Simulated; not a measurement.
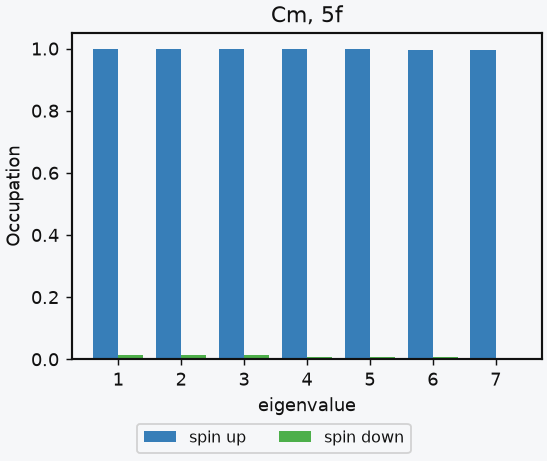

Describe the figure.

Eigenvalues of the local occupation matrix of the f shell (Löwdin-orthogonalised atomic projectors). System: CmGe₂, space group P6/mmm (No. 191), 3 atoms in the cell, AlB2 type. Computed with an electronic-structure code: DFT PBE+U, scalar-relativistic, plane waves, PAW, Ueff = 4 eV on Cm f, spin-polarised, 10×10×8 k mesh, 420 eV cutoff.

Counting eigenvalues over 0.6 as filled, Cm has 7 filled f states (f⁷), 7 up and 0 down; the eigenvalues sum to 7.1.

The run may have settled in a state above the lowest, so this need not be the ground state. The structure was built from a prototype or by substitution, so it need not be a known phase. Spin-orbit coupling is left out, which matters for Cm.

Run time: the PBE+U single point behind this (3 atoms in its input) took 1.8 min on 2 threads (processor not recorded). The program was a development build.
